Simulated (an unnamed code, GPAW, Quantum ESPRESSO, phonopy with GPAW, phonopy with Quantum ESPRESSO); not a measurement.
**NaV (Pm-3m): modes at Γ in several programs**

Aim: the zone-centre modes of NaV (Pm-3m) from the forces on displaced atoms, in more than one program.

Calculated with the unnamed code; DFT PBE, scalar-relativistic, plane waves, PAW (first level).

The structure was built from a prototype and need not be the compound's stable phase.

## (1) The structure

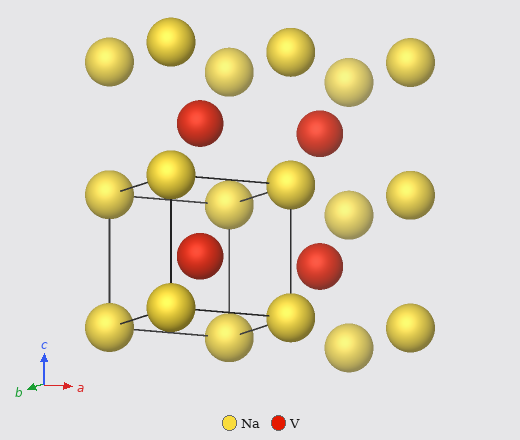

Start, viewed from a free direction; sodium yellow, vanadium red. 2×1×2 cells are drawn. Some periodic images of atoms are drawn too.

## (2) A first look

A cheap run with smearing and empty bands tells whether the crystal has a gap, which sets the smearing width and the k meshes later on.

Input file input.yaml:

```yaml
crystal:
  lattice:
    - [3.63840066, 0.0, 0.0]
    - [0.0, 3.63840066, 0.0]
    - [0.0, 0.0, 3.63840066]
  atoms:
    - { symbol: Na, position: [0.0, 0.0, 0.0] }
    - { symbol: V, position: [0.5, 0.5, 0.5] }
kpoints:
  mp_grid: { grid: [6, 6, 6] }
hamiltonian:
  xc: pbe
scf:
  occupations: { method: gaussian, width: 0.1 }
output:
  forces: true
  stress: true
  eigenvalues: true
```

The run is started by

```bash
> dft run input.yaml --threads 2 --pin off --max-ram 5120MiB --backend cpu --events-out ev --progress --plain --runs-dir out
```

Numbers of over 12 decimals in the logs are rounded to 6 here.

Log:

```text
Engine: dft, aarch64-unknown-linux-gnu
Pseudopotentials: kind: paw
Pseudopotential: Na, paw, valence charge 9, recommended cutoff 420 eV (normal), Na.paw
Pseudopotential: V, paw, valence charge 13, recommended cutoff 420 eV (normal), V.paw
Functional definition: PBE
  parameter kappa = 0.804
  parameter beta = 0.066725
  exchange = pbe_x(kappa = kappa, mu = beta*pi^2/3)
  correlation = pbe_c(beta = beta)
Crystal: 2 atoms, lattice volume = 48.165 Å³
Basis set: ecut = 420 eV, 925 PW (Γ), exchange–correlation on 50×50×50 points (8 copies of the dense FFT grid, shifted against one another)
Bands: 15, of which v1, the nominal top of the filled ones, is band 11 counted from 1 (10 counted from 0)
Symmetry: 48 space group operations
Space group: Pm-3m (ITA 221), of the structure as read, at distance tolerance 3.6e-5 Å
k-points: 20 of 216
Non-local potential: Na, projectors of the file, l = 0: 3, l = 1: 2, l = 2: 1
[...]
E_aug_tail   = 0.000275  (compensation charges beyond the density's cutoff)
  E_ewald      = -1774.977192
  E_smearing   = -0.025723  (= −TS)
  E_closure    = -0.000000  (closes the sum)
  Σ components = -4395.238946   (vs F -4395.238946, Δ=0.00e0)
--- Forces (eV/Å), atoms counted from 1 ---
  atom   1  Na    -0.00000000     0.00000000     0.00000000
  atom   2  V      0.00000000     0.00000000     0.00000000
  max |Σ_I F_I| component: 8.45e-30 eV/Å
--- Stress (GPa, compression-positive) ---
       -6.366544       0.000000       0.000000
        0.000000      -6.366544       0.000000
        0.000000       0.000000      -6.366544
  P = ⅓ Tr σ = -6.3665 GPa (-63.665 kbar)
--- Band table (eV; the first three rows and the last of 20) ---
  k-point 0: bands = [... 7 lower, -17.5183, 1.2402, 5.0376, 5.0376, 6.3439, 6.3439, 6.3439, 12.3706]
  k-point 1: bands = [... 7 lower, -17.5177, 1.5758, 5.0949, 5.0992, 6.2323, 6.2323, 6.3557, 10.1894]
  k-point 2: bands = [... 7 lower, -17.5166, 2.5126, 5.0665, 5.2137, 6.0284, 6.0284, 6.3794, 7.8810]
  k-point 19: bands = [... 7 lower, -17.5422, 5.0893, 5.0893, 5.0893, 6.6679, 6.6679, 8.7920, 8.7920]
[key lines of the parts left out:]
SCF converged after 6 iterations
Free energy (F): -4395.238946 eV
Fermi energy:    5.693889 eV
```

It took 0.56 s on 2 threads of Arm Neoverse V2, shared host; peak memory 0.27 GiB; 0.98 s of CPU time.

Numbers from this step:

```
pressure          : -6.367 GPa
volume per atom   : 24.08 Å³
gap on the k-mesh : 0 eV
```

No gap opens on this mesh, so smearing is kept; the start stands at -6.4 GPa.

## (3) Relaxing the cell and atoms

Harmonic phonons need atoms free of forces, and the cell at zero pressure is wanted, so the reference level first brings cell and atoms to rest.

input.yaml, the sections that differ from step 2:

```yaml
kpoints:
  mp_grid: { grid: [12, 12, 12] }
output:
  forces: true
  stress: true
  eigenvalues: true
  write_density: true
  write_potential: true
  elf: true
  volumetric_format: npy
relax:
  adjacent_minimum: "off"
  f_tol: 0.005
  max_steps: 80
  cell: { stress_tol: 0.05 }
# crystal, hamiltonian, scf: as in step 2
```

Log:

```text
[...]
Crystal: 2 atoms, lattice volume = 48.165 Å³
Basis set: ecut = 420 eV, 925 PW (Γ), exchange–correlation on 50×50×50 points (8 copies of the dense FFT grid, shifted against one another)
Bands: 15, of which v1, the nominal top of the filled ones, is band 11 counted from 1 (10 counted from 0)
Symmetry: 48 space group operations
[...]
k-points: 84 of 1728
[...]
SCF iter   1: F=—  HF=-4395.240513 eV  |F-HF|=—  |Δ(HF+E_count)|=         —  Δρ=6.26e-3  dr2=5.18e-3  ethr=1.77e-3  ⟨swp⟩=3.2  Hψ=5283  notcnv=0
[...]
SCF iter   6: F=-4395.242054 eV  HF=-4395.242054 eV  |F-HF|=9.64e-9  |Δ(HF+E_count)|=   1.15e-9  Δρ=4.98e-6  dr2=7.68e-9  ethr=4.55e-10  ⟨swp⟩=8.0  Hψ=7346  notcnv=0
SCF 1 converged in 6 iterations: F = -4395.242054 eV  dr2 = 7.68e-9
[...]
relax step   1: F+E_penalty+E_count = -4395.24205426 eV  Δ(F+E_penalty+E_count) = +0.000e0 eV  max|allowed force component| = 1.676e-29 eV/Å  Δτ_max = 0.0000 Å  P = -6.383 GPa  Ω = 48.165 Å³  (6 SCF iters, dr2 threshold 1.00e-7 eV, accepted)
[...]
relax step   2: F+E_penalty+E_count = -4395.44979479 eV  Δ(F+E_penalty+E_count) = -2.077e-1 eV  max|allowed force component| = 3.123e-30 eV/Å  Δτ_max = 0.0000 Å  P = -3.091 GPa  Ω = 41.519 Å³  energy of the carried Pulay correction = +6.229e-4 eV  (6 SCF iters, dr2 threshold 2.00e-7 eV, accepted)
[...]
relax step   4: F+E_penalty+E_count = -4395.48332380 eV  Δ(F+E_penalty+E_count) = -8.789e-3 eV  max|allowed force component| = 5.325e-30 eV/Å  Δτ_max = 0.0000 Å  P = -0.242 GPa  Ω = 38.502 Å³  energy of the carried Pulay correction = +9.374e-4 eV  (6 SCF iters, dr2 threshold 2.00e-7 eV, accepted)
[...]
relax step   6: F+E_penalty+E_count = -4395.48212676 eV  Δ(F+E_penalty+E_count) = +1.376e-3 eV  max|allowed force component| = 5.867e-30 eV/Å  Δτ_max = 0.0000 Å  P = -0.002 GPa  Ω = 38.302 Å³  stress off target by 1.81e-3 GPa  SCF on the basis re-selected at this cell (its energy is not comparable with the rows above)  (6 SCF iters)
basis re-selected at this cell: Δ(F+E_penalty+E_count) = +1.376e-3 eV, ΔP = +0.007 GPa vs the last step (what re-selecting the basis moved, of the pressure what is left beyond the Pulay correction that the steps carried, after the strain that the cell walked since its last selection, with what the two solves' SCF thresholds leave and, on support functions, any second-order correction that the steps lacked; it is no measure of the basis error at this ecutwfc). The dense FFT grid was sized anew with the basis: this SCF ran on 24×24×24 points, the steps before it on 25×25×25, so part of this shift can come from that change (see relax.cell in the input reference). [rest of the remark cut]
SCF converged after 6 iterations
Free energy (F): -4395.482127 eV
[...]
Internal energy: -4395.465782 eV  (E = F + TS)
E sigma→0 (E₀):  -4395.473955 eV
Entropy (-TS):   -0.016344 eV (-8.172 meV/atom)
Fermi energy:    7.961237 eV
[...]
--- Stress (GPa, compression-positive) ---
       -0.001809       0.000000       0.000000
        0.000000      -0.001809       0.000000
        0.000000       0.000000      -0.001809
  P = ⅓ Tr σ = -0.0018 GPa (-0.018 kbar)
--- Band table (eV; the first three rows and the last of 84) ---
  k-point 0: bands = [... 7 lower, -15.1721, 2.8827, 7.0144, 7.0144, 8.8534, 8.8534, 8.8534, 15.9280]
  k-point 1: bands = [... 7 lower, -15.1718, 2.9843, 7.0362, 7.0425, 8.8107, 8.8107, 8.8580, 14.9319]
  k-point 2: bands = [... 7 lower, -15.1711, 3.2837, 7.0967, 7.1123, 8.6982, 8.6982, 8.8707, 13.4477]
  k-point 83: bands = [... 7 lower, -15.2259, 7.1404, 7.1404, 7.1404, 9.3225, 9.3225, 11.5389, 11.5389]
--- Relaxed structure (5 steps of the walk, 5 accepted, 1 SCFs on fresh bases) ---
  F+E_penalty+E_count = -4395.48212676 eV   max|allowed force component| = 5.867e-30 eV/Å   (the final SCF, on the basis selected at the relaxed cell)
  cell:  # Å, volume = 38.3017 Å³
    - [3.370849, 0, 0]
    - [0, 3.370849, 0]
    - [0, 0, 3.370849]
  atoms:
    - { symbol: Na, position: [0, 0, 0] }
    - { symbol: V, position: [0.5, 0.5, 0.5] }
```

It took 11 s on 2 threads; peak memory 0.35 GiB.

Relaxation path:

| step | energy less that of the first step (eV) | largest force component (eV/Å) | pressure (GPa) | volume (Å³) |
| --- | --- | --- | --- | --- |
| 1 | 0.0000 | 0.0000 | -6.38 | 48.17 |
| 2 | -0.2077 | 0.0000 | -3.09 | 41.52 |
| 3 | -0.2325 | 0.0000 | 2.00 | 36.78 |
| 4 | -0.2413 | 0.0000 | -0.24 | 38.50 |
| 5 | -0.2414 | 0.0000 | -0.01 | 38.30 |
| 6* | -0.2401 | 0.0000 | 0.00 | 38.30 |

Relaxation steps marked * repeat the geometry before them on a plane-wave basis chosen anew for their cell, so energy and pressure can jump there.

The run keeps the 48 symmetry operations that it works with, so distortions that break them were not tested.

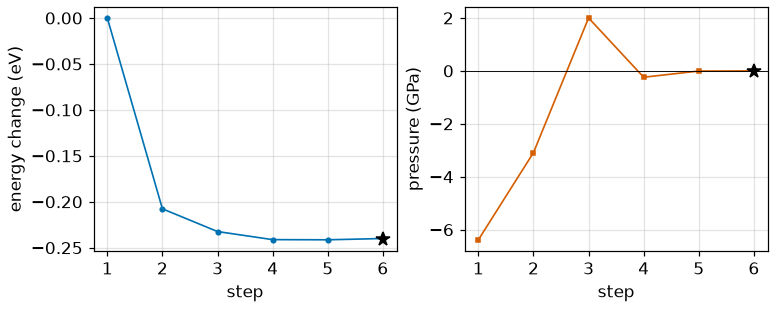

Energy and pressure along the relaxation. Stars mark steps on a basis chosen anew.

| conventional cell, symmetrised | before | after | change |
| --- | --- | --- | --- |
| a (Å) | 3.638 | 3.371 | -7.4 % |
| b (Å) | 3.638 | 3.371 | -7.4 % |
| c (Å) | 3.638 | 3.371 | -7.4 % |
| volume (Å³/atom) | 24.08 | 19.15 | -20.5 % |

The relaxed structure:

```xyz
2
Lattice="3.3708 0.0000 0.0000 0.0000 3.3708 0.0000 0.0000 0.0000 3.3708" Properties=species:S:1:pos:R:3 pbc="T T T"
Na    0.0000    0.0000    0.0000
V     1.6854    1.6854    1.6854
```

Worked out from the results:

* pressure: -0.001809 GPa
* volume per atom: 19.15 Å³

## (4) Relaxation

The search is taken up again from its last cell.

input.yaml, as its differences from that of step 3:

```diff
@@ -2,5 +2,5 @@
   lattice:
-    - [3.63840066, 0.0, 0.0]
-    - [0.0, 3.63840066, 0.0]
-    - [0.0, 0.0, 3.63840066]
+    - [3.3708492492, 0.0, 0.0]
+    - [0.0, 3.3708492492, 0.0]
+    - [0.0, 0.0, 3.3708492492]
   atoms:
```

Log:

```text
[...]
Crystal: 2 atoms, lattice volume = 38.302 Å³
Basis set: ecut = 420 eV, 739 PW (Γ), exchange–correlation on 48×48×48 points (8 copies of the dense FFT grid, shifted against one another)
Bands: 15, of which v1, the nominal top of the filled ones, is band 11 counted from 1 (10 counted from 0)
Symmetry: 48 space group operations
[...]
k-points: 84 of 1728
[...]
SCF iter   1: F=—  HF=-4395.483707 eV  |F-HF|=—  |Δ(HF+E_count)|=         —  Δρ=7.48e-3  dr2=1.89e-2  ethr=1.77e-3  ⟨swp⟩=3.3  Hψ=5312  notcnv=0
[...]
SCF iter   6: F=-4395.482127 eV  HF=-4395.482127 eV  |F-HF|=2.32e-9  |Δ(HF+E_count)|=   1.22e-8  Δρ=3.12e-6  dr2=1.67e-9  ethr=4.55e-10  ⟨swp⟩=7.2  Hψ=6531  notcnv=0
SCF 1 converged in 6 iterations: F = -4395.482127 eV  dr2 = 1.67e-9
[...]
relax step   1: F+E_penalty+E_count = -4395.48212676 eV  Δ(F+E_penalty+E_count) = +0.000e0 eV  max|allowed force component| = 1.357e-28 eV/Å  Δτ_max = 0.0000 Å  P = -0.002 GPa  Ω = 38.302 Å³  (6 SCF iters, dr2 threshold 1.00e-7 eV, accepted)
[...]
SCF 2 converged in 8 iterations: F = -4395.482127 eV  dr2 = 9.54e-18
relax step   2: F+E_penalty+E_count = -4395.48212676 eV  Δ(F+E_penalty+E_count) = -1.140e-9 eV  max|allowed force component| = 2.090e-28 eV/Å  Δτ_max = 0.0000 Å  P = -0.002 GPa  Ω = 38.302 Å³  stress off target by 1.81e-3 GPa  SCF on the basis re-selected at this cell (its energy is not comparable with the rows above)  (8 SCF iters)
basis re-selected at this cell: Δ(F+E_penalty+E_count) = -1.140e-9 eV, ΔP = +0.000 GPa vs the last step (what re-selecting the basis moved, of the pressure what is left beyond the Pulay correction that the steps carried, after the strain that the cell walked since its last selection, with what the two solves' SCF thresholds leave and, on support functions, any second-order correction that the steps lacked; it is no m [...]
SCF converged after 8 iterations
Free energy (F): -4395.482127 eV
[...]
Internal energy: -4395.465782 eV  (E = F + TS)
E sigma→0 (E₀):  -4395.473955 eV
Entropy (-TS):   -0.016344 eV (-8.172 meV/atom)
Fermi energy:    7.961236 eV
[...]
--- Stress (GPa, compression-positive) ---
       -0.001807      -0.000000       0.000000
       -0.000000      -0.001807       0.000000
        0.000000       0.000000      -0.001807
  P = ⅓ Tr σ = -0.0018 GPa (-0.018 kbar)
--- Band table (eV; the first three rows and the last of 84) ---
  k-point 0: bands = [... 7 lower, -15.1721, 2.8827, 7.0144, 7.0144, 8.8534, 8.8534, 8.8534, 15.9280]
  k-point 1: bands = [... 7 lower, -15.1718, 2.9843, 7.0362, 7.0425, 8.8107, 8.8107, 8.8580, 14.9319]
  k-point 2: bands = [... 7 lower, -15.1711, 3.2837, 7.0967, 7.1123, 8.6982, 8.6982, 8.8707, 13.4477]
  k-point 83: bands = [... 7 lower, -15.2259, 7.1404, 7.1404, 7.1404, 9.3225, 9.3225, 11.5389, 11.5389]
--- Relaxed structure (1 steps of the walk, 1 accepted, 1 SCFs on fresh bases) ---
[...]
cell:  # Å, volume = 38.3017 Å³
    - [3.3708492492, 0.0, 0.0]
    - [0.0, 3.3708492492, 0.0]
    - [0.0, 0.0, 3.3708492492]
  atoms:
    - { symbol: Na, position: [0.0, 0.0, 0.0] }
    - { symbol: V, position: [0.500000, 0.500000, 0.500000] }
```

Run time: 3.1 s. Hardware: 2 threads; peak memory 0.33 GiB; 5.8 s of CPU time.

Little changed from the start: no atom moved by 0.005 Å and no cell edge by 0.1 %.

Worked out from the results:

- pressure: -0.001807 GPa

## (5) Tight relaxation

Linear response wants forces and stress near zero, so the relaxation is tightened. Mesh or smearing change with it, which can move the cell a little.

input.yaml, the sections that differ from step 4:

```yaml
scf:
  occupations: { method: methfessel_paxton, width: 0.15 }
relax:
  adjacent_minimum: "off"
  f_tol: 0.001
  max_steps: 60
  cell: { stress_tol: 0.01 }
# crystal, kpoints, hamiltonian, output: as in step 4
```

Log:

```text
[...]
Crystal: 2 atoms, lattice volume = 38.302 Å³
Basis set: ecut = 420 eV, 739 PW (Γ), exchange–correlation on 48×48×48 points (8 copies of the dense FFT grid, shifted against one another)
Bands: 15, of which v1, the nominal top of the filled ones, is band 11 counted from 1 (10 counted from 0)
Symmetry: 48 space group operations
[...]
k-points: 84 of 1728
[...]
SCF iter   1: F=—  HF=-4395.475291 eV  |F-HF|=—  |Δ(HF+E_count)|=         —  Δρ=7.55e-3  dr2=1.80e-2  ethr=1.77e-3  ⟨swp⟩=3.3  Hψ=5271  notcnv=0
[...]
SCF iter   5: F=-4395.473960 eV  HF=-4395.473960 eV  |F-HF|=6.28e-8  |Δ(HF+E_count)|=   1.08e-6  S|Δr|=    0.00e0  Δρ=1.61e-5  dr2=8.22e-8  ethr=4.55e-10  ⟨swp⟩=5.9  Hψ=7232  notcnv=0
SCF 1 converged in 5 iterations: F = -4395.473960 eV  dr2 = 8.22e-8
[...]
relax step   1: F+E_penalty+E_count = -4395.47395996 eV  Δ(F+E_penalty+E_count) = +0.000e0 eV  max|allowed force component| = 1.670e-29 eV/Å  Δτ_max = 0.0000 Å  P = -0.047 GPa  Ω = 38.302 Å³  (5 SCF iters, dr2 threshold 1.00e-7 eV, accepted)
[...]
relax step   2: F+E_penalty+E_count = -4395.47397147 eV  Δ(F+E_penalty+E_count) = -1.151e-5 eV  max|allowed force component| = 4.076e-30 eV/Å  Δτ_max = 0.0000 Å  P = -0.001 GPa  Ω = 38.262 Å³  energy of the carried Pulay correction = +5.478e-6 eV  (3 SCF iters, dr2 threshold 5.63e-9 eV, accepted)
[...]
relax step   3: F+E_penalty+E_count = -4395.47396910 eV  Δ(F+E_penalty+E_count) = +2.370e-6 eV  max|allowed force component| = 1.782e-29 eV/Å  Δτ_max = 0.0000 Å  P = -0.001 GPa  Ω = 38.262 Å³  stress off target by 1.19e-3 GPa  SCF on the basis re-selected at this cell (its energy is not comparable with the rows above)  (7 SCF iters)
[...]
SCF converged after 7 iterations
Stability not checked: this state was not tested for a lower state beside it, because cold or Methfessel-Paxton smearing, or corrected tetrahedra, fill the levels in a way that the test cannot read (fill_not_monotonic; see scf.lower_state_search)
Free energy (F): -4395.473969 eV
[...]
Internal energy: -4395.474122 eV  (E = F + TS)
E sigma→0 (E₀):  -4395.474007 eV
Entropy (-TS):   0.000152 eV (0.076 meV/atom)
Fermi energy:    7.975626 eV
[...]
--- Stress (GPa, compression-positive) ---
       -0.001186      -0.000000       0.000000
       -0.000000      -0.001186       0.000000
        0.000000       0.000000      -0.001186
  P = ⅓ Tr σ = -0.0012 GPa (-0.012 kbar)
--- Band table (eV; the first three rows and the last of 84) ---
  k-point 0: bands = [... 7 lower, -15.1610, 2.8912, 7.0218, 7.0218, 8.8633, 8.8633, 8.8633, 15.9458]
  k-point 1: bands = [... 7 lower, -15.1608, 2.9930, 7.0437, 7.0501, 8.8205, 8.8205, 8.8679, 14.9486]
  k-point 2: bands = [... 7 lower, -15.1600, 3.2926, 7.1043, 7.1201, 8.7079, 8.7079, 8.8806, 13.4634]
  k-point 83: bands = [... 7 lower, -15.2150, 7.1490, 7.1490, 7.1490, 9.3325, 9.3325, 11.5527, 11.5527]
--- Relaxed structure (2 steps of the walk, 2 accepted, 1 SCFs on fresh bases) ---
[...]
cell:  # Å, volume = 38.2623 Å³
    - [3.369694, 0, 0]
    - [0, 3.369694, 0]
    - [0, 0, 3.369694]
  atoms:
    - { symbol: Na, position: [0, 0, 0] }
    - { symbol: V, position: [0.5, 0.5, 0.5] }
```

It took 4.2 s on 2 threads; peak memory 0.34 GiB; 7.9 s of CPU time.

Little changed from the start: no atom moved by 0.005 Å and no cell edge by 0.1 %.

Worked out from the results:

- pressure: -0.001186 GPa
- volume per atom: 19.13 Å³

The pressure is down to 0.001 GPa, small enough for phonons.

## (6) Linear response in the unnamed code

Linear response needs no supercell and no finite shift, so it serves as the reference.

Input file input.yaml:

```yaml
crystal:
  lattice:
    - [3.3696944417, 0.0, 0.0]
    - [0.0, 3.3696944417, 0.0]
    - [0.0, 0.0, 3.3696944417]
  atoms:
    - { symbol: Na, position: [0.0, 0.0, 0.0] }
    - { symbol: V, position: [0.5, 0.5, 0.5] }
kpoints:
  mp_grid: { grid: [12, 12, 12] }
hamiltonian:
  xc: pbe
scf:
  occupations: { method: fermi_dirac, width: 0.1 }
output:
  eigenvalues: true
phonons:
  method: dfpt
```

Log:

```text
[...]
Crystal: 2 atoms, lattice volume = 38.262 Å³
Basis set: ecut = 420 eV, 739 PW (Γ), exchange–correlation on 48×48×48 points (8 copies of the dense FFT grid, shifted against one another)
Bands: 15, of which v1, the nominal top of the filled ones, is band 11 counted from 1 (10 counted from 0)
Symmetry: 48 space group operations
k-points: 196 of 1728 (irreducible under 8 space group operations, time reversal used)
[...]
SCF iter   1: F=—  HF=-4395.530612 eV  |F-HF|=—  |Δ(HF+E_count)|=         —  Δρ=7.93e-3  dr2=2.55e-2  ethr=1.77e-3  ⟨swp⟩=3.3  Hψ=12396  notcnv=0
[...]
SCF iter   7: F=-4395.527838 eV  HF=-4395.527838 eV  |F-HF|=7.28e-12  |Δ(HF+E_count)|=  6.69e-10  Δρ=2.33e-7  dr2=9.76e-12  ethr=1.00e-12  ⟨swp⟩=4.0  Hψ=15457  notcnv=0
SCF 1 converged in 7 iterations: F = -4395.527838 eV  dr2 = 9.76e-12
[...]
DFPT response loops at Γ: preconditioner auto → Kerker (q_TF=auto, 2.488 Å⁻¹) (partly filled bands, converged f_vac=0.000); β = 1.00, the filter's whole step (`scf.mixing.beta` (0.50) is not read by the response loops under this deck's `scf.mixing.preconditioner`; to damp them name `kerker` or `kerker_dos`, under which they read `scf.mixing.beta`, and type it under 1.00, their step now; both keys bind the ground state too); Broyden in place of MSR1
SCF converged after 7 iterations
Free energy (F): -4395.527838 eV
[...]
Internal energy: -4395.416073 eV  (E = F + TS)
E sigma→0 (E₀):  -4395.471955 eV
Entropy (-TS):   -0.111765 eV (-55.882 meV/atom)
Fermi energy:    7.958542 eV
[...]
--- Band table (eV; the first three rows and the last of 196) ---
  k-point 0: bands = [... 7 lower, -15.1647, 2.8918, 7.0366, 7.0366, 8.8816, 8.8816, 8.8816, 15.9463]
  k-point 1: bands = [... 7 lower, -15.1644, 2.9935, 7.0585, 7.0647, 8.8387, 8.8387, 8.8862, 14.9514]
  k-point 2: bands = [... 7 lower, -15.1637, 3.2932, 7.1194, 7.1341, 8.7257, 8.7257, 8.8989, 13.4681]
  k-point 195: bands = [... 7 lower, -15.2187, 7.1609, 7.1609, 7.1609, 9.3538, 9.3538, 11.5541, 11.5541]
--- Phonons (Γ-DFPT): 2 representative perturbations + reference, on 196 of 1728 k-points (Σ response iterations 6) ---
  k mesh reduced under 8 symmetry operations, with k and −k counted as one. Each operation leaves every solved perturbation unchanged. A smaller set is not used because it would not reduce the number of displacements times k-points to solve
  ASR residual: 9.100e-4 → 0.000e0 eV/Å²; symmetrization residual: 1.545e-6 eV/Å²
  ASR residual per site (eV/Å²): 1.16e-4 9.10e-4
  Γ frequencies (cm⁻¹): 0.00 0.00 0.00 255.18 255.18 255.18
  non-analytic LO–TO correction: not included (Born effective charges unavailable; polar crystals: no LO–TO splitting at Γ)
```

Run time: 13 s. Hardware: 2 threads; peak memory 0.58 GiB.

Numbers from this step:

* sum-rule residual before enforcement: 9.10e-4 eV/Å²
* highest optical zone-centre mode (no LO-TO term): 255.2 cm⁻¹
* lowest optical zone-centre mode: 255.2 cm⁻¹

No LO-TO term; unit eigenvectors of the mass-weighted matrix. The modes at Γ (shares of kinetic energy by element, %):

| mode | frequency (cm⁻¹) | symmetry | Na % | V % |
| --- | --- | --- | --- | --- |
| 1 | 0.0 | T1u | 31 | 69 |
| 2 | 0.0 | T1u | 31 | 69 |
| 3 | 0.0 | T1u | 31 | 69 |
| 4 | 255.2 | T1u | 69 | 31 |
| 5 | 255.2 | T1u | 69 | 31 |
| 6 | 255.2 | T1u | 69 | 31 |

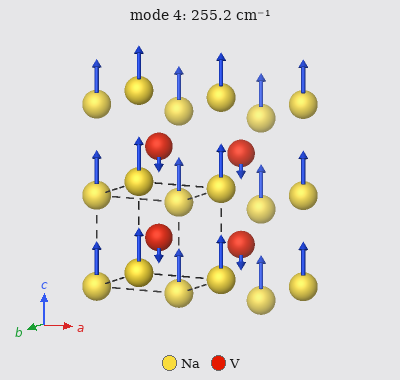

Displacement patterns of mode 4 at Γ; arrows are exaggerated. 2×1×2 cells are drawn. Some periodic images of atoms are drawn too.

The lowest optical mode at Γ lies at 255 cm⁻¹.

(Continued in part 2 of 3.)

[Host names and launcher messages were left out of these logs when they were recorded.]

[Logs are printed without paths, hosts, clocks, repeated set-up lines and the standing remarks that a program may print on its own settings, such as how far it seeks lower states.]

[Hosts, paths, dates, database ids (printed as entryN), source tags and the programs' standing remarks are cut or masked in the printed files.]

[This study's Quantum ESPRESSO runs used version 7.5.]
